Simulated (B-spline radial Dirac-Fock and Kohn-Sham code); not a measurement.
Neutral Mc, N7 (4f7/2) edge at 1139.6 eV (a computed orbital energy). The calculation used first Born approximation, a Dirac–Hartree–Slater potential with a Latter tail, continuum alone (no white lines) (a B-spline radial atomic code).

A figure with this caption is to be made: «The generalised oscillator strength of one subshell against momentum transfer and energy above the edge (a Bethe surface; one row an energy, not to scale).» What will it show?

At 200 eV above the edge the optical limit (small q) is 13.8 keV⁻¹; the strength is flat at small q (the dipole region) and has dropped to half near q ≈ 4.8 bohr⁻¹. At 15 eV above the edge the optical limit is 0.246 keV⁻¹.

The computed plot:

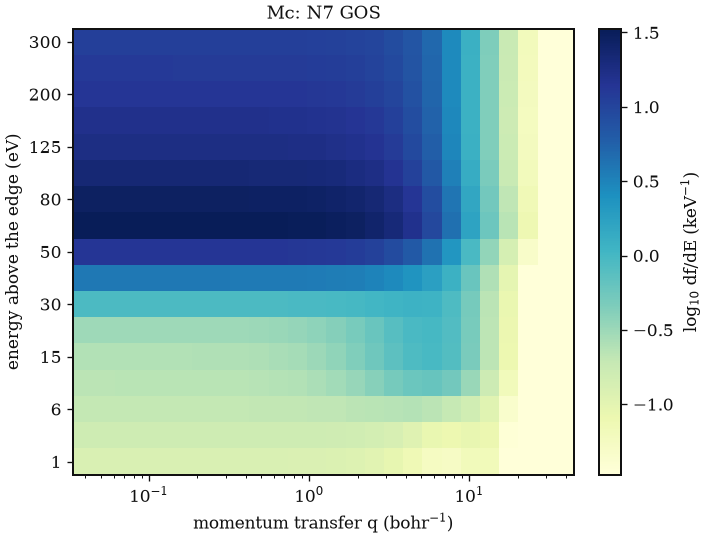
